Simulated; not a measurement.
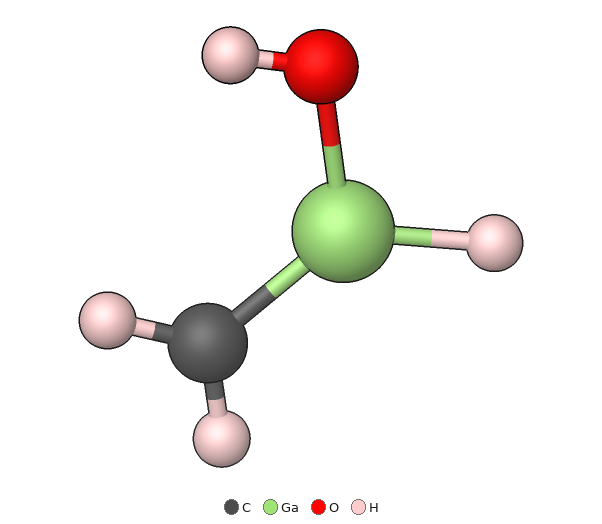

State: charge −1, singlet. The computed structure is the end point of a PBE0-D4/def2-TZVPD optimisation. No frequency run is at hand to confirm it as a minimum. Level of theory: RKS r2SCAN-D4/def2-TZVPPD.

> Estimate the dispersion correction.

−3.0 kJ/mol.

The r2SCAN-D4/def2-TZVPPD run behind this (7 atoms in its input) took 6 s (wall time) on 2 threads of Arm Neoverse V1. The host was shared, and the program was a development build.
